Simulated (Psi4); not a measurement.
**Frequency calculation of SiS (part 1 of 4)**

System: SiS (silylene, thioxo-), SMILES [Si-]#[S+].
Method: TPSS/6-31G, RKS (Psi4 1.11).

The geometry was optimised with TPSS/6-31G.

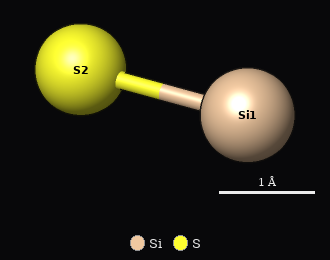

*The structure (ball-and-stick view, seen at a tilt; atoms are numbered from 1 in the order of the input).*

**Key numbers**

```json
{"quantity": "outcome", "value": "converged"}
{"quantity": "total energy", "value": "−687.662425 hartree"}
{"quantity": "basis functions", "value": "26"}
{"quantity": "zero-point energy", "value": "0.001484 hartree"}
{"quantity": "dipole moment", "value": "2.05 D"}
{"quantity": "wavenumbers, lowest and highest", "value": "651 cm⁻¹"}
{"quantity": "hardware", "value": "1 thread of Intel Xeon (Granite Rapids), 192 GiB of memory available, shared host"}
{"quantity": "wall time", "value": "14 s"}
{"quantity": "peak memory", "value": "0.28 GiB"}
```

**Input (ssi.inp)**
```
memory 1600 MB

molecule mol {
  0 1
  Si
  S 1 2.042022
  units angstrom
  symmetry c1
}

set basis 6-31G
set t 400.0
set rotational_symmetry_number 1

frequencies('tpss')
```

Command:
```bash
psi4 -i ssi.inp -o ssi.out -n 1
```

**Output**
```
Psi4 1.11 release

         ----------------------------------------------------------
                                   FINDIF
         ----------------------------------------------------------

  Using finite-differences of gradients to determine vibrational frequencies and
  normal modes. Resulting frequencies are only valid at stationary points.
    Generating geometries for use with 3-point formula.
    Displacement size will be 5.00e-03.
    Number of atoms is 2.
    Number of irreps is 1.
    Number of SALCs is 3.
    Translations projected? 1. Rotations projected? 0.
    Index of SALCs per irrep:
      1 :  0  1  2
    Number of SALCs per irrep:
      Irrep 1: 3
    Number of geometries (including reference) is 7.
    Number of displacements per irrep:
      Irrep 1: 6
 7 displacements needed ...

  //>>>>>>>>>>>>>>>>>>>>>>>>>>>>>>>>>>>//
  //    FiniteDifference Computations  //
  //<<<<<<<<<<<<<<<<<<<<<<<<<<<<<<<<<<<//

    -----------------------------------------------------------------------
                               Psi4 1.11 release

    h
    h
    h

    -----------------------------------------------------------------------

    Memory:     1.5 GiB
    Threads:    1
                ecpint, einsums, f̶o̶r̶t̶e̶, gauxc, gcp, g̶d̶m̶a̶, geometric, g̶p̶u̶_̶d̶f̶c̶c̶,
                i̶n̶t̶e̶g̶r̶a̶t̶o̶r̶x̶x̶, i̶p̶i̶, libefp, m̶d̶i̶, m̶p̶2̶d̶, m̶r̶c̶c̶, ooo,
                o̶p̶e̶n̶f̶e̶r̶m̶i̶o̶n̶p̶s̶i̶4̶, pcmsolver, p̶s̶i̶4̶f̶o̶c̶k̶c̶i̶, p̶s̶i̶x̶a̶s̶,
                p̶y̶e̶i̶n̶s̶u̶m̶s̶, r̶e̶s̶p̶, s̶i̶m̶i̶n̶t̶, s̶n̶s̶m̶p̶2̶,
                v̶2̶r̶d̶m̶_̶c̶a̶s̶s̶c̶f̶

gradient() will perform analytic gradient computation.

   => Loading Basis Set <=

    Name: 6-31G
    Role: ORBITAL
    Keyword: BASIS

         ---------------------------------------------------------
                                   SCF
                              RKS Reference
                        1 Threads,   1525 MiB Core
         ---------------------------------------------------------

  ==> Geometry <==

    Molecular point group: c1
    Full point group: C_inf_v

    Geometry (in Bohr), charge = 0, multiplicity = 1:

       Center              X                  Y                   Z               Mass
    ------------   -----------------  -----------------  -----------------  -----------------
         SI           0.000000000000     0.000000000000    -2.058013069961    27.976926534650
         S            0.000000000000     0.000000000000     1.800849252198    31.972071174400

  Running in c1 symmetry.

  Rotational constants: A = ************  B =      0.27095  C =      0.27095 [cm^-1]
  Rotational constants: A = ************  B =   8122.83289  C =   8122.83289 [MHz]
  Nuclear repulsion =   58.048196929357289

  Charge       = 0
  Multiplicity = 1
  Electrons    = 30
  Nalpha       = 15
  Nbeta        = 15

  ==> Algorithm <==

  SCF Algorithm Type is DF.
  DIIS enabled.
  MOM disabled.
  Fractional occupation disabled.
  Guess Type is SAD.
  Energy threshold   = 1.00e-08
  Density threshold  = 1.00e-08
  Integral threshold = 1.00e-12

  ==> Primary Basis <==

  Basis Set: 6-31G
    Blend: 6-31G
    Number of shells: 14
    Number of basis functions: 26
    Number of Cartesian functions: 26
    Spherical Harmonics?: false
    Max angular momentum: 1

  ==> DFT Potential <==

   => LibXC <=

    Version 7.1.2

   => Composite Functional: TPSS <=

    TPSS Meta-GGA XC Functional

    Deriv               =              1
    GGA                 =           TRUE
    Meta                =           TRUE

    Exchange Hybrid     =          FALSE
    MP2 Hybrid          =          FALSE

   => Exchange Functionals <=

    1.0000   XC_MGGA_X_TPSS

   => Correlation Functionals <=

    1.0000   XC_MGGA_C_TPSS

   => LibXC Density Thresholds  <==

    XC_MGGA_C_TPSS:  1.00E-15
    XC_MGGA_X_TPSS:  1.00E-15

   => Molecular Quadrature <=

    Radial Scheme          =       TREUTLER
    Pruning Scheme         =           NONE
    Nuclear Scheme         =       TREUTLER

    Blocking Scheme        =         OCTREE
    BS radius alpha        =              1
    Pruning alpha          =              1
    Radial Points          =             75
    Spherical Points       =            302
    Total Points           =          42077
    Total Blocks           =            389
    Max Points             =            255
    Max Functions          =             25
    Weights Tolerance      =       1.00E-15

   => Loading Basis Set <=

    Name: (6-31G AUX)
    Role: JKFIT
    Keyword: DF_BASIS_SCF

  ==> Integral Setup <==

  DFHelper Memory: AOs need 0.002 GiB; user supplied 1.049 GiB.
  SCF_SUBTYPE=INCORE selected. In-core MEM_DF algorithm will be used.
  Using in-core AOs.

  ==> MemDFJK: Density-Fitted J/K Matrices <==

    J tasked:                   Yes
    K tasked:                    No
    wK tasked:                   No
    Memory [MiB]:              1074
    Algorithm:                 Core
    Schwarz Cutoff:           1E-12
    Mask sparsity (%):       0.8876
    Fitting Condition:        1E-10

   => Auxiliary Basis Set <=

  Basis Set: (6-31G AUX)
    Blend: CC-PVDZ-JKFIT
    Number of shells: 72
    Number of basis functions: 260
    Number of Cartesian functions: 260
    Spherical Harmonics?: false
    Max angular momentum: 3

  Cached 100.0% of DFT collocation blocks in 0.068 [GiB].

  Minimum eigenvalue in the overlap matrix is 2.7189110327E-02.
  Reciprocal condition number of the overlap matrix is 8.4358234066E-03.
    Using symmetric orthogonalization.

  ==> Pre-Iterations <==

  SCF Guess: Superposition of Atomic Densities via on-the-fly atomic UHF (no occupation information).

   -------------------------
    Irrep   Nso     Nmo
   -------------------------
     A         26      26
   -------------------------
    Total      26      26
   -------------------------

  ==> Iterations <==

                           Total Energy        Delta E     RMS |[F,P]|

   @DF-RKS iter SAD:  -687.33799735300170   -6.87338e+02   0.00000e+00
   @DF-RKS iter   1:  -687.54447672735034   -2.06479e-01   1.47210e-02 ADIIS/DIIS
   @DF-RKS iter   2:  -685.74535303764344    1.79912e+00   4.97217e-02 ADIIS/DIIS
   @DF-RKS iter   3:  -687.64518341943392   -1.89983e+00   6.03434e-03 ADIIS/DIIS
   @DF-RKS iter   4:  -687.66141837177292   -1.62350e-02   1.32345e-03 ADIIS/DIIS
   @DF-RKS iter   5:  -687.66195415146524   -5.35780e-04   9.28004e-04 ADIIS/DIIS
   @DF-RKS iter   6:  -687.66242443621093   -4.70285e-04   3.12430e-05 DIIS
   @DF-RKS iter   7:  -687.66242525669747   -8.20487e-07   1.74280e-06 DIIS
   @DF-RKS iter   8:  -687.66242525930636   -2.60889e-09   5.53856e-07 DIIS
   @DF-RKS iter   9:  -687.66242525947450   -1.68143e-10   1.48810e-08 DIIS
   @DF-RKS iter  10:  -687.66242525947473   -2.27374e-13   2.79527e-09 DIIS
  Energy and wave function converged.

  ==> Post-Iterations <==

   Electrons on quadrature grid:
      Ntotal   =   30.0000011320 ; deviation = 1.132e-06

    Orbital Energies [Eh]
    ---------------------

    Doubly Occupied:

       1A    -88.360092     2A    -65.741239     3A     -7.745822
       4A     -5.723046     5A     -5.721538     6A     -5.721538
       7A     -5.175773     8A     -3.551539     9A     -3.551539
      10A     -3.547107    11A     -0.676569    12A     -0.413863
      13A     -0.268704    14A     -0.268704    15A     -0.262842

    Virtual:

      16A     -0.128308    17A     -0.128308    18A      0.009585
      19A      0.155396    20A      0.220265    21A      0.220265
      22A      0.232490    23A      0.347121    24A      0.377109
      25A      0.377109    26A      0.486570

    Final Occupation by Irrep:
              A
    DOCC [    15 ]
    NA   [    15 ]
    NB   [    15 ]

  @DF-RKS Final Energy:  -687.66242525947473

   => Energetics <=

    Nuclear Repulsion Energy =             58.0481969293572888
    One-Electron Energy =               -1066.2634193077437885
    Two-Electron Energy =                 367.1106057370531062
    DFT Exchange-Correlation Energy =     -46.5578086181414363
    Empirical Dispersion Energy =           0.0000000000000000
    VV10 Nonlocal Energy =                  0.0000000000000000
    Total Energy =                       -687.6624252594747304

Computation Completed

Properties will be evaluated at   0.000000,   0.000000,   0.000000 [a0]

Properties computed using the SCF density matrix

 Multipole Moments:

 ------------------------------------------------------------------------------------
     Multipole            Electronic (a.u.)      Nuclear  (a.u.)        Total (a.u.)
 ------------------------------------------------------------------------------------

 L = 1.  Multiply by 2.5417464519 to convert [e a0] to [Debye]
 Dipole X            :         -0.0000000            0.0000000           -0.0000000
 Dipole Y            :          0.0000000            0.0000000            0.0000000
 Dipole Z            :         -0.8083499            0.0014051           -0.8069448
 Magnitude           :                                                    0.8069448

 ------------------------------------------------------------------------------------

	total time  =          2 seconds =       0.03 minutes

         ------------------------------------------------------------
                                   SCF GRAD
         ------------------------------------------------------------

  ==> Geometry <==

    Molecular point group: c1
    Full point group: C_inf_v

    Geometry (in Bohr), charge = 0, multiplicity = 1:

       Center              X                  Y                   Z               Mass
    ------------   -----------------  -----------------  -----------------  -----------------
         SI           0.000000000000     0.000000000000    -2.058013069961    27.976926534650
         S            0.000000000000     0.000000000000     1.800849252198    31.972071174400

  Nuclear repulsion =   58.048196929357289

  ==> Basis Set <==

  Basis Set: 6-31G
    Blend: 6-31G
    Number of shells: 14
    Number of basis functions: 26
    Number of Cartesian functions: 26
    Spherical Harmonics?: false
    Max angular momentum: 1

  ==> DFJKGrad: Density-Fitted SCF Gradients <==

    Gradient:                    1
    J tasked:                  Yes
    K tasked:                   No
    wK tasked:                  No
    Integrals threads:           1
    Memory [MiB]:             1144
    Schwarz Cutoff:          1E-12
    Fitting Condition:       1E-10

   => Auxiliary Basis Set <=

  Basis Set: (6-31G AUX)
    Blend: CC-PVDZ-JKFIT
    Number of shells: 72
    Number of basis functions: 260
    Number of Cartesian functions: 260
    Spherical Harmonics?: false
    Max angular momentum: 3

   => Molecular Quadrature <=

    Radial Scheme          =       TREUTLER
    Pruning Scheme         =           NONE
    Nuclear Scheme         =       TREUTLER

    Blocking Scheme        =         OCTREE
    BS radius alpha        =              1
    Pruning alpha          =              1
    Radial Points          =             75
    Spherical Points       =            302
    Total Points           =          42077
    Total Blocks           =            389
    Max Points             =            255
    Max Functions          =             25
    Weights Tolerance      =       1.00E-15

  -Total Gradient:
     Atom            X                  Y                   Z
    ------   -----------------  -----------------  -----------------
       1        0.000000000000    -0.000000000000     0.000168604594
       2       -0.000000000000     0.000000000000    -0.000173659865

	total time  =          0 seconds =       0.00 minutes

    Psi4 run time: 0:00:01.92

    -----------------------------------------------------------------------
                               Psi4 1.11 release

    h
    h
    h

    -----------------------------------------------------------------------

    Memory:     1.5 GiB
    Threads:    1
                ecpint, einsums, f̶o̶r̶t̶e̶, gauxc, gcp, g̶d̶m̶a̶, geometric, g̶p̶u̶_̶d̶f̶c̶c̶,
                i̶n̶t̶e̶g̶r̶a̶t̶o̶r̶x̶x̶, i̶p̶i̶, libefp, m̶d̶i̶, m̶p̶2̶d̶, m̶r̶c̶c̶, ooo,
                o̶p̶e̶n̶f̶e̶r̶m̶i̶o̶n̶p̶s̶i̶4̶, pcmsolver, p̶s̶i̶4̶f̶o̶c̶k̶c̶i̶, p̶s̶i̶x̶a̶s̶,
                p̶y̶e̶i̶n̶s̶u̶m̶s̶, r̶e̶s̶p̶, s̶i̶m̶i̶n̶t̶, s̶n̶s̶m̶p̶2̶,
                v̶2̶r̶d̶m̶_̶c̶a̶s̶s̶c̶f̶

gradient() will perform analytic gradient computation.

  ==> Geometry <==

    Molecular point group: c1
    Full point group: C_inf_v

    Geometry (in Bohr), charge = 0, multiplicity = 1:

       Center              X                  Y                   Z               Mass
    ------------   -----------------  -----------------  -----------------  -----------------
         SI          -0.000690342205     0.000000000000    -2.058013069961    27.976926534650
         S            0.000604078887     0.000000000000     1.800849252198    31.972071174400

  Running in c1 symmetry.

  Rotational constants: A = ************  B =      0.27095  C =      0.27095 [cm^-1]
  Rotational constants: A = ************  B =   8122.83198  C =   8122.83198 [MHz]
  Nuclear repulsion =   58.048193663544424

  Charge       = 0
  Multiplicity = 1
  Electrons    = 30
  Nalpha       = 15
  Nbeta        = 15

   => Molecular Quadrature <=

    Radial Scheme          =       TREUTLER
    Pruning Scheme         =           NONE
    Nuclear Scheme         =       TREUTLER

    Blocking Scheme        =         OCTREE
    BS radius alpha        =              1
    Pruning alpha          =              1
    Radial Points          =             75
    Spherical Points       =            302
    Total Points           =          42077
    Total Blocks           =            390
    Max Points             =            256
    Max Functions          =             25
    Weights Tolerance      =       1.00E-15

   => Auxiliary Basis Set <=

  Basis Set: (6-31G AUX)
    Blend: CC-PVDZ-JKFIT
    Number of shells: 72
    Number of basis functions: 260
    Number of Cartesian functions: 260
    Spherical Harmonics?: false
    Max angular momentum: 3

  Cached 100.0% of DFT collocation blocks in 0.068 [GiB].

  Minimum eigenvalue in the overlap matrix is 2.7189115098E-02.
  Reciprocal condition number of the overlap matrix is 8.4358250916E-03.
    Using symmetric orthogonalization.

  ==> Iterations <==

                           Total Energy        Delta E     RMS |[F,P]|

   @DF-RKS iter SAD:  -687.33799726666268   -6.87338e+02   0.00000e+00
   @DF-RKS iter   1:  -687.54447670073603   -2.06479e-01   1.47210e-02 ADIIS/DIIS
   @DF-RKS iter   2:  -685.74535237712143    1.79912e+00   4.97217e-02 ADIIS/DIIS
   @DF-RKS iter   3:  -687.64518341198527   -1.89983e+00   6.03435e-03 ADIIS/DIIS
   @DF-RKS iter   4:  -687.66141837004454   -1.62350e-02   1.32345e-03 ADIIS/DIIS
   @DF-RKS iter   5:  -687.66195415022469   -5.35780e-04   9.28005e-04 ADIIS/DIIS
   @DF-RKS iter   6:  -687.66242443588430   -4.70286e-04   3.12431e-05 DIIS
   @DF-RKS iter   7:  -687.66242525637654   -8.20492e-07   1.74280e-06 DIIS
   @DF-RKS iter   8:  -687.66242525898565   -2.60911e-09   5.53856e-07 DIIS
   @DF-RKS iter   9:  -687.66242525915277   -1.67120e-10   1.48810e-08 DIIS
   @DF-RKS iter  10:  -687.66242525915345   -6.82121e-13   2.79527e-09 DIIS
  Energy and wave function converged.

  ==> Post-Iterations <==

   Electrons on quadrature grid:
      Ntotal   =   30.0000011320 ; deviation = 1.132e-06

    Final Occupation by Irrep:
              A
    DOCC [    15 ]
    NA   [    15 ]
    NB   [    15 ]

  @DF-RKS Final Energy:  -687.66242525915345

   => Energetics <=

    Nuclear Repulsion Energy =             58.0481936635444242
    One-Electron Energy =               -1066.2634127934593380
    Two-Electron Energy =                 367.1106024451884196
    DFT Exchange-Correlation Energy =     -46.5578085744269359
    Empirical Dispersion Energy =           0.0000000000000000
    VV10 Nonlocal Energy =                  0.0000000000000000
    Total Energy =                       -687.6624252591534514

Computation Completed

Properties will be evaluated at   0.000000,   0.000000,   0.000000 [a0]

Properties computed using the SCF density matrix

 Multipole Moments:

 ------------------------------------------------------------------------------------
     Multipole            Electronic (a.u.)      Nuclear  (a.u.)        Total (a.u.)
 ------------------------------------------------------------------------------------
```
